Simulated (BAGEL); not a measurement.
# doublet C2H3FOSi+: levels of theory compared

Aim: a comparison of 5 runs (UHF/STO-3G, UHF/3-21G, ROHF/6-31G*, ROHF/def2-SVP, UHF/def2-SVP) of doublet C2H3FOSi+. 

Program for the calculation: BAGEL 1.2.2.

### 1 The system as given

C2H3FOSi+: 8 atoms, total charge +1, spin state doublet. As SMILES of the parent species, `F[SiH]1C=CO1`. The coordinates come from a PBE0-D4/def2-TZVP relaxation. That shape belongs to the parent species and isn't relaxed for this state.

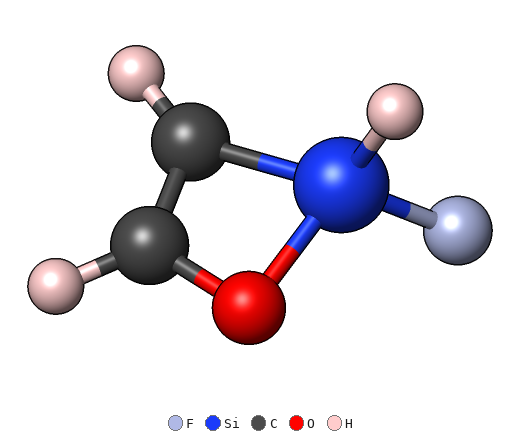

The structure, seen from a chosen angle (fluorine light blue, silicon blue, carbon dark grey, oxygen red, hydrogen pink).

### 2 The energy at UHF/STO-3G (density fitting with qzvpp-jkfit) (run 1)

File input.json:

```json
{ "bagel" : [

{
  "title" : "molecule",
  "basis" : "sto-3g",
  "df_basis" : "qzvpp-jkfit",
  "angstrom" : true,
  "geometry" : [
    { "atom" : "F", "xyz" : [      -1.631300,       1.279000,       1.085500 ] },
    { "atom" : "Si", "xyz" : [      -0.441700,       0.896500,       0.111400 ] },
    { "atom" : "C", "xyz" : [       0.771800,      -0.378900,       0.565700 ] },
    { "atom" : "C", "xyz" : [       0.210300,      -1.035800,      -0.463100 ] },
    { "atom" : "O", "xyz" : [      -0.866200,      -0.335000,      -0.980200 ] },
    { "atom" : "H", "xyz" : [      -0.036800,       2.141800,      -0.566900 ] },
    { "atom" : "H", "xyz" : [       1.632000,      -0.653600,       1.150700 ] },
    { "atom" : "H", "xyz" : [       0.453900,      -1.971300,      -0.959100 ] }
  ]
},

{ "title" : "uhf", "charge" : 1, "nopen" : 1 },

{ "title" : "print", "file" : "orbitals.molden", "orbitals" : true }

]}
```

Started as:

```
$ BAGEL_NUM_THREADS=1 BAGEL input.json > input.out
```

The program printed:

```text
* using 1 threads per process

  ===============================================================
  ===============================================================

  *** Geometry ***

  { "atom" : "F", "xyz" : [     -3.082710,      2.416960,      2.051298 ] },
  { "atom" : "Si", "xyz" : [     -0.834692,      1.694139,      0.210515 ] },
  { "atom" : "C", "xyz" : [      1.458491,     -0.716017,      1.069018 ] },
[... 4 lines of this table left out ...]
  { "atom" : "H", "xyz" : [      0.857747,     -3.725217,     -1.812436 ] },

  Number of auxiliary basis functions:      486

  Since a DF basis is specified, we compute 2- and 3-index integrals:
    o Being stored without compression. Storage requirement is 0.004 GB

  Number of basis functions:       32
  Number of electrons      :       46

    * METHOD: MOLECULE                             0.15

  *** Open-shell HF ***

  === Nuclear Repulsion ===
   228.8301131195

      * DIIS with orbital gradients will be used.

  === UHF iteration (sto-3g) ===
      0       -533.62824875          0.03999813           0.04
      1       -533.76340719          0.02065553           0.04
      2       -533.78705783          0.01146031           0.04
[... 22 lines of this table left out ...]
     25       -533.81520576          0.00000000           0.04
    * SCF iteration converged.

    * S^2 (UHF) is 0.9778

    * Permanent dipole moment:
           (   -0.979581,     0.470061,     0.480040) a.u.

    * METHOD: UHF                                  1.21

    * METHOD: PRINT                                0.00

  ===============================================================
```

Run time: 1.5 s. Hardware: 1 thread of Arm Neoverse V2, shared host.

### 3 The energy at UHF/3-21G (density fitting with qzvpp-jkfit) (run 2)

File calc.json:

```json
{ "bagel": [

{
  "title": "molecule",
  "basis": "3-21g",
  "df_basis": "qzvpp-jkfit",
  "angstrom": true,
  "geometry": [
    { "atom": "F", "xyz": [   -1.631300,    1.279000,    1.085500 ] },
    { "atom": "Si", "xyz": [   -0.441700,    0.896500,    0.111400 ] },
    { "atom": "C", "xyz": [    0.771800,   -0.378900,    0.565700 ] },
    { "atom": "C", "xyz": [    0.210300,   -1.035800,   -0.463100 ] },
    { "atom": "O", "xyz": [   -0.866200,   -0.335000,   -0.980200 ] },
    { "atom": "H", "xyz": [   -0.036800,    2.141800,   -0.566900 ] },
    { "atom": "H", "xyz": [    1.632000,   -0.653600,    1.150700 ] },
    { "atom": "H", "xyz": [    0.453900,   -1.971300,   -0.959100 ] }
  ]
},
{
  "title": "uhf",
  "charge": 1,
  "nopen": 1
},
{
  "title": "print",
  "file": "orbitals.molden",
  "orbitals": true
}

]}
```

Started as:

```
$ BAGEL_NUM_THREADS=1 BAGEL calc.json > calc.out
```

The program printed:

```text
* using 1 threads per process

  ===============================================================
  ===============================================================

  *** Geometry ***

  { "atom" : "F", "xyz" : [     -3.082710,      2.416960,      2.051298 ] },
  { "atom" : "Si", "xyz" : [     -0.834692,      1.694139,      0.210515 ] },
  { "atom" : "C", "xyz" : [      1.458491,     -0.716017,      1.069018 ] },
[... 4 lines of this table left out ...]
  { "atom" : "H", "xyz" : [      0.857747,     -3.725217,     -1.812436 ] },

  Number of auxiliary basis functions:      486

  Since a DF basis is specified, we compute 2- and 3-index integrals:
    o Being stored without compression. Storage requirement is 0.012 GB

  Number of basis functions:       55
  Number of electrons      :       46

    * METHOD: MOLECULE                             0.16

  *** Open-shell HF ***

  === Nuclear Repulsion ===
   228.8301131195

      * DIIS with orbital gradients will be used.

  === UHF iteration (3-21g) ===
      0       -537.32080129          0.04863626           0.08
      1       -537.44245081          0.03494482           0.08
      2       -537.47547268          0.02480123           0.08
[... 25 lines of this table left out ...]
     28       -537.51118917          0.00000001           0.08
    * SCF iteration converged.

    * S^2 (UHF) is 0.8367

    * Permanent dipole moment:
           (   -1.947116,     0.992566,     0.339716) a.u.

    * METHOD: UHF                                  2.44

    * METHOD: PRINT                                0.01

  ===============================================================
```

Wall time 2.8 s (1 thread of Arm Neoverse V2, shared host).

Runs 3 to 4 aren't shown in full; the table further down has their settings and results.

### 4 A single-point energy at UHF/def2-SVP (density fitting with qzvpp-jkfit) (run 5)

File job.json:

```json
{ "bagel" : [

{
  "title" : "molecule",
  "basis" : "svp",
  "df_basis" : "qzvpp-jkfit",
  "angstrom" : "true",
  "geometry" : [
    { "atom" : "F", "xyz" : [   -1.631300,    1.279000,    1.085500 ] },
    { "atom" : "Si", "xyz" : [   -0.441700,    0.896500,    0.111400 ] },
    { "atom" : "C", "xyz" : [    0.771800,   -0.378900,    0.565700 ] },
    { "atom" : "C", "xyz" : [    0.210300,   -1.035800,   -0.463100 ] },
    { "atom" : "O", "xyz" : [   -0.866200,   -0.335000,   -0.980200 ] },
    { "atom" : "H", "xyz" : [   -0.036800,    2.141800,   -0.566900 ] },
    { "atom" : "H", "xyz" : [    1.632000,   -0.653600,    1.150700 ] },
    { "atom" : "H", "xyz" : [    0.453900,   -1.971300,   -0.959100 ] }
  ]
},
{ "title" : "uhf", "charge" : 1, "nopen" : 1 },
{ "title" : "print", "file" : "orbitals.molden", "orbitals" : "true" }

]}
```

Started as:

```
$ BAGEL_NUM_THREADS=1 BAGEL job.json > job.out
```

The program printed:

```text
* using 1 threads per process

  ===============================================================
  ===============================================================

  *** Geometry ***

  { "atom" : "F", "xyz" : [     -3.082710,      2.416960,      2.051298 ] },
  { "atom" : "Si", "xyz" : [     -0.834692,      1.694139,      0.210515 ] },
  { "atom" : "C", "xyz" : [      1.458491,     -0.716017,      1.069018 ] },
[... 4 lines of this table left out ...]
  { "atom" : "H", "xyz" : [      0.857747,     -3.725217,     -1.812436 ] },

  Number of auxiliary basis functions:      486

  Since a DF basis is specified, we compute 2- and 3-index integrals:
    o Being stored without compression. Storage requirement is 0.031 GB

  Number of basis functions:       89
  Number of electrons      :       46

    * METHOD: MOLECULE                             0.20

  *** Open-shell HF ***

  === Nuclear Repulsion ===
   228.8301131195

      * DIIS with orbital gradients will be used.

  === UHF iteration (svp) ===
      0       -539.90995758          0.03672678           0.14
      1       -540.05429712          0.02509628           0.14
      2       -540.09916999          0.01765558           0.15
[... 26 lines of this table left out ...]
     29       -540.14655928          0.00000001           0.15
    * SCF iteration converged.

    * S^2 (UHF) is 0.8024

    * Permanent dipole moment:
           (   -1.928771,     1.183876,     0.286131) a.u.

    * METHOD: UHF                                  4.60

    * METHOD: PRINT                                0.01

  ===============================================================
```

Run time: 5.1 s. Hardware: 1 thread of Arm Neoverse V2, shared host; peak memory 0.13 GiB.

### 5 All runs side by side

| run | level | energy (Eh) | ⟨S²⟩ | wall time |
| --- | --- | --- | --- | --- |
| 1 | UHF/STO-3G (density fitting with qzvpp-jkfit) | -533.815206 | 0.978 | 1.5 s |
| 2 | UHF/3-21G (density fitting with qzvpp-jkfit) | -537.511189 | 0.837 | 2.8 s |
| 3 | ROHF/6-31G* (density fitting with qzvpp-jkfit, spherical functions) | -540.423639 | 0.750 | 3.6 s |
| 4 | ROHF/def2-SVP (density fitting with qzvpp-jkfit) | -540.139030 | 0.750 | 4.2 s |
| 5 | UHF/def2-SVP (density fitting with qzvpp-jkfit) | -540.146559 | 0.802 | 5.1 s |

### 6 Summary of results

| quantity | value |
| --- | --- |
| run 5: total energy | -540.14656 Eh |
| run 5: ⟨S²⟩ | 0.802 |

**Reading.** In run 1 the basis is minimal, so the values are rough. Spin contamination of the reference: run 1 ⟨S²⟩ = 0.98. All runs together took 17 s, the longest 5.1 s.
